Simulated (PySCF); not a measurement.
C$_{12}$H$_{12}$O$_{2}$S$_{2}$Si$_{2}$: excited-state calculation

System: C$_{12}$H$_{12}$O$_{2}$S$_{2}$Si$_{2}$, SMILES O=S1(=O)c2c([SiH3])cccc2Sc2cccc([SiH3])c21.
Method: TDDFT X3LYP/def2-SVP, vertical, gas phase, core orbitals frozen in the response, virtual orbitals cut by energy (PySCF 2.14.0).

The geometry comes from this level: GFN2-xTB.

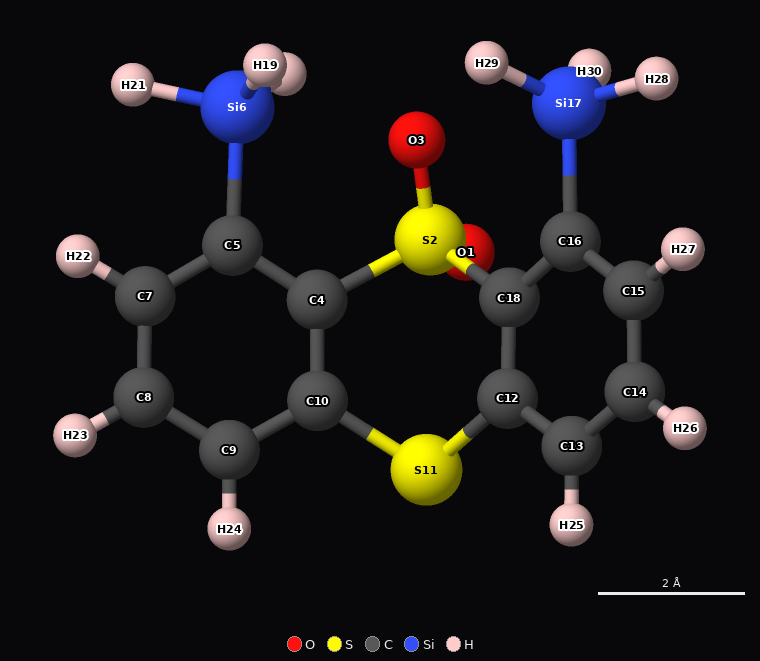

**Figure 1.** The input geometry (ball-and-stick view, seen at a tilt; atoms are numbered from 1 in the order of the input).

## The input
```
{"job": {"kind": "uv", "basis": "def2-SVP", "grid": 1, "kgrid": 0, "vcut": 2.5, "nstates": 5, "ntriplets": 2, "tda": false, "delta": [], "pop": false, "xc": "X3LYP", "scf": {"guess": "atom"}}, "charge": 0, "multiplicity": 1}
O     -0.569374     1.081291    -2.237784
S     -0.340261     0.162809    -1.158314
O     -0.586824    -1.245563    -1.426669
C      1.333271     0.302821    -0.592150
C      2.240362    -0.691581    -0.914562
Si     1.697290    -2.198033    -1.938899
C      3.552193    -0.510439    -0.488020
C      3.926318     0.615082     0.229848
C      2.995205     1.582243     0.561976
C      1.675390     1.418218     0.154670
S      0.496688     2.660560     0.608084
C     -0.962175     1.723941     0.973422
C     -1.759118     2.132821     2.037815
C     -2.893689     1.404907     2.346984
C     -3.229222     0.275553     1.616233
C     -2.453385    -0.147100     0.541382
Si    -2.906916    -1.664274    -0.510389
C     -1.337945     0.613235     0.235655
H      0.996881    -3.166158    -1.103170
H      1.136611    -1.811914    -3.225119
H      3.012763    -2.802133    -2.244484
H      4.287754    -1.261062    -0.733336
H      4.951387     0.737125     0.545731
H      3.270487     2.455871     1.131642
H     -1.480194     3.006720     2.605310
H     -3.516222     1.718705     3.171628
H     -4.114715    -0.285269     1.872854
H     -4.259413    -1.959769     0.010936
H     -2.079895    -2.809536    -0.149007
H     -3.094065    -1.321934    -1.912362
```

The first line tells a small driver script what to run in PySCF; the rest is the geometry in Å.

Run on 1 CPU thread, shared host.

Launch command:
```bash
OMP_NUM_THREADS=1 python <driver script> task.json out
```

## Log
```
final grid: 117561 points
cycle   1  E = -1988.0829571762  dE =  6.896e+00  |g| = 1.878e+00  |ddm| = 8.066e+00
cycle   2  E = -1986.8569008898  dE =  1.226e+00  |g| = 3.036e+00  |ddm| = 6.257e+00
cycle   3  E = -1988.8732279005  dE = -2.016e+00  |g| = 5.224e-01  |ddm| = 4.763e+00
cycle   4  E = -1988.9269703125  dE = -5.374e-02  |g| = 2.785e-01  |ddm| = 1.161e+00
cycle   5  E = -1988.9463988950  dE = -1.943e-02  |g| = 5.712e-02  |ddm| = 4.357e-01
cycle   6  E = -1988.9471350168  dE = -7.361e-04  |g| = 2.250e-02  |ddm| = 9.552e-02
cycle   7  E = -1988.9472716541  dE = -1.366e-04  |g| = 6.834e-03  |ddm| = 3.727e-02
cycle   8  E = -1988.9472831844  dE = -1.153e-05  |g| = 1.916e-03  |ddm| = 1.256e-02
cycle   9  E = -1988.9472852472  dE = -2.063e-06  |g| = 9.339e-04  |ddm| = 3.584e-03
cycle  10  E = -1988.9472846951  dE =  5.521e-07  |g| = 2.218e-04  |ddm| = 1.664e-03
cycle  11  E = -1988.9472824267  dE =  2.268e-06  |g| = 9.800e-05  |ddm| = 4.202e-04
converged SCF energy = -1988.9472824267

Static polarisability (au): isotropic 208.285, principal 128.199 231.155 265.502

Singlet excitations
state   eV       nm        f      main configurations
  1   4.1520    298.6   0.04616   H->L 0.95
  2   4.6084    269.0   0.10722   H->L+1 0.85
  3   4.8048    258.0   0.02149   H->L+3 0.83
  4   4.8840    253.9   0.01277   H->L+2 0.94
  5   5.2508    236.1   0.05369   H-2->L 0.43, H-1->L 0.29, H-4->L 0.11

Triplet excitations (Tamm-Dancoff, eV): 3.6459 3.8067
```

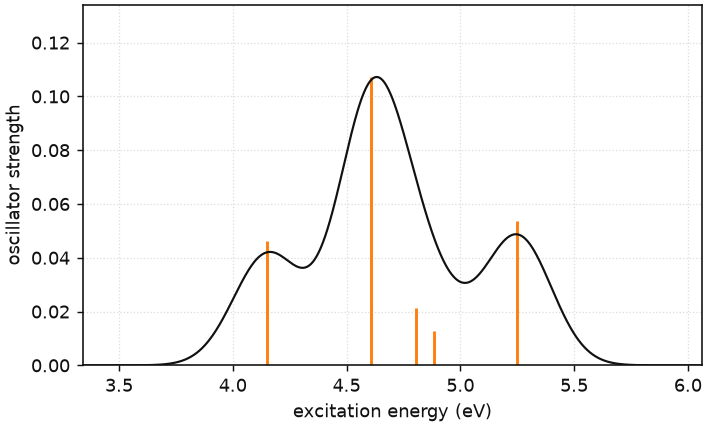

**Figure 2.** Computed excitations as sticks (degenerate states added up, dark ones marked on the axis), with a Gaussian envelope of 0.35 eV full width at half maximum, scaled to the tallest. Of the 5 states the lowest lies at 4.15 eV (f = 0.046); the strongest line is at 4.61 eV, or 269 nm (f = 0.107).

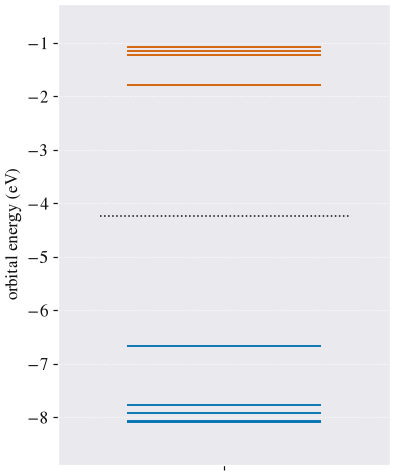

**Figure 3.** Orbital energies near the frontier; the dotted line parts filled from empty levels, and levels within 0.02 eV of each other stand side by side. Highest filled −6.67 eV, lowest empty −1.78 eV, 4.89 eV apart.

## Summary

| quantity | value |
| --- | --- |
| outcome | converged |
| total energy | −1988.947282 hartree |
| HOMO | −6.67 eV |
| LUMO | −1.78 eV |
| dipole moment | 5.06 D |
| mean polarisability | 208.29 a.u. |
| lowest singlet excitation | 4.15 eV |
| wall time | 2.5 min |
| peak memory | 0.63 GiB |

## Notes

Settings chosen away from the usual ones: X3LYP/def2-SVP; 5 states, virtual cutoff 2.5; guess atom.

Hardware used: one thread of Arm Neoverse N1. The machine was shared with other jobs.
